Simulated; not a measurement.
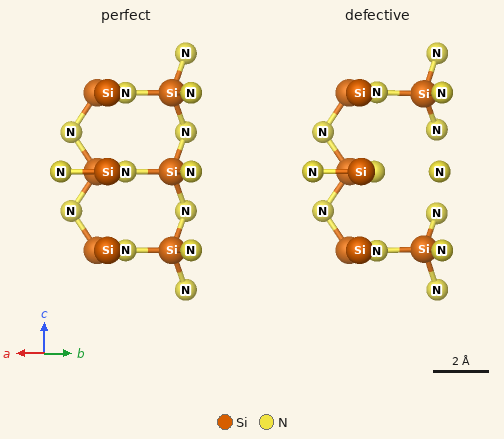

Left: perfect Si$_{3}$N$_{4}$. Right: the same region with one point defect, after relaxing the atoms in a supercell of 168 sites. The picture is a ball-and-stick view of the atoms within 4.6 Å of one point, in a slice 4.2 Å thick across the line of sight, seen along [110].

These are results of DFT, PBEsol, PAW, plane waves, not measurements. (plane-wave cutoff 420 eV; k-point mesh 1 × 1 × 1; mesh shifted by (0.25, 0.25, 0.25); collinear spin) Fermi-Dirac smearing of 0.01 eV. A uniform background neutralises the charged cell. The axes drawn are those of the host's conventional cell.

> What kind of defect was made?

A silicon atom is taken out (a vacancy).

The charge state of the cell is −2.

> What does the relaxation do around it?

Around the empty Si site the host had 4 N at 1.73 to 1.74 Å; after relaxation the nearest atoms are 4 N at 1.81 to 1.86 Å. Of the host's atoms, a nitrogen atom moves furthest from its site, by 0.18 Å. The cell's net moment is 2.00 μB.

Limits of the set-up: the cell is charged, on a uniform background, and energies carry no finite-size correction.

Cost: the PBEsol relaxation behind this (167 atoms in its input) needed 39 s of wall time on one NVIDIA GB300 GPU, with 8 threads of Arm Neoverse V2. The command was `dft run in.yaml --threads 8 --pin off --max-ram 118750MiB --runs-dir r --events-out ev --progress --plain --backend cuda --devices 0,`. The machine was shared, and the program was a development build.
